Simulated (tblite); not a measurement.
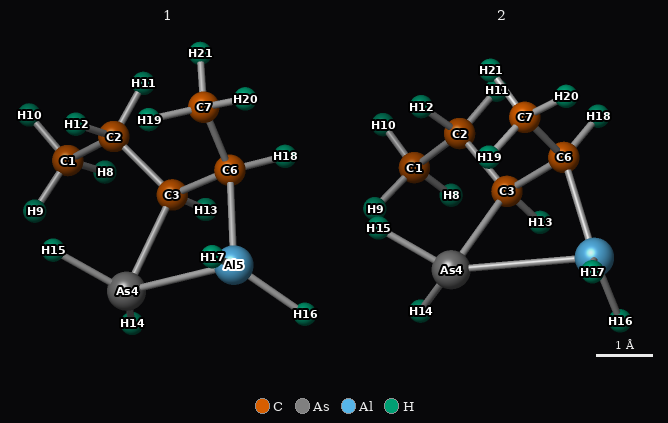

Two geometries of C$_{5}$H$_{14}$AlAs, drawn at one scale. One is the start of a relaxation, the other its converged end. A ball-and-stick model, seen from a free direction.

Level of theory: GFN2-xTB geometry optimisation, gas phase in tblite. 

**Which geometry has the lower energy?**

Structure 2 is the relaxed one. The largest move after the best rigid fit is that of H14, 1.08 Å. Largest moves by element: H 1.08 Å, As 0.59 Å, Al 0.54 Å, C 0.39 Å. Some distances before and after: As4–Al5 2.406 → 2.681 Å, As4–H14 1.571 → 1.502 Å, As4–H15 1.565 → 1.508 Å, Al5–C6 1.960 → 2.015 Å. Bond angles that change, for instance: H14–As4–H15 118.9° → 90.3°, Al5–As4–H15 114.7° → 139.2°, As4–Al5–H16 112.9° → 92.5°. Among other motions, torsion angles change about C3–C6 by about 40°, As4–Al5 by about 20°. After 121 geometry steps the energy has fallen by 1.276 eV. The run took 1.9 s on 1 thread of Arm Neoverse N1, with other jobs on the host.
